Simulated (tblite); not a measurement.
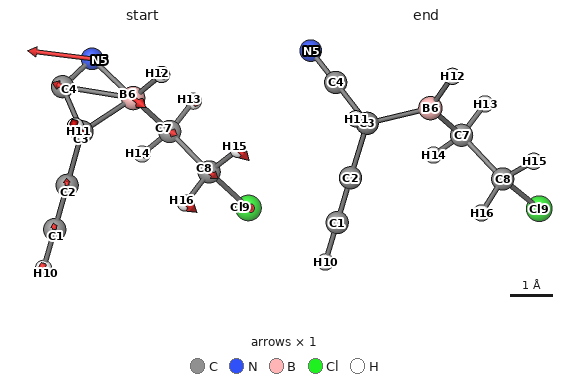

The structure of C₆H₇BClN before (left) and after (right) a relaxation, at one scale. The red arrows give the displacements, at their true length.

The picture is a ball-and-stick view, seen at a tilt.

Method: tblite 0.8.0, GFN2-xTB geometry optimisation, gas phase. 

Question: Summarise the run.

Answer: N5 moves most after the best rigid fit: 1.60 Å. Largest moves by element: N 1.60 Å, B 0.48 Å, H 0.41 Å, C 0.30 Å, Cl 0.26 Å. Among the contacts that change: N5–B6 1.526 → 3.379 Å, C4–B6 1.734 → 2.418 Å, C3–B6 1.647 → 1.595 Å, B6–C7 1.623 → 1.578 Å. Bonds break: N5–B6 (1.53 → 3.38 Å). Bond angles that change, for instance: C3–C4–N5 121.7° → 179.2°, C4–C3–B6 68.0° → 105.0°, C2–C3–H11 118.4° → 109.0°. Over 83 geometry steps the energy falls by 35.0 kcal/mol. Cost: 1.1 s on 1 thread of Arm Neoverse N1, on a shared host.
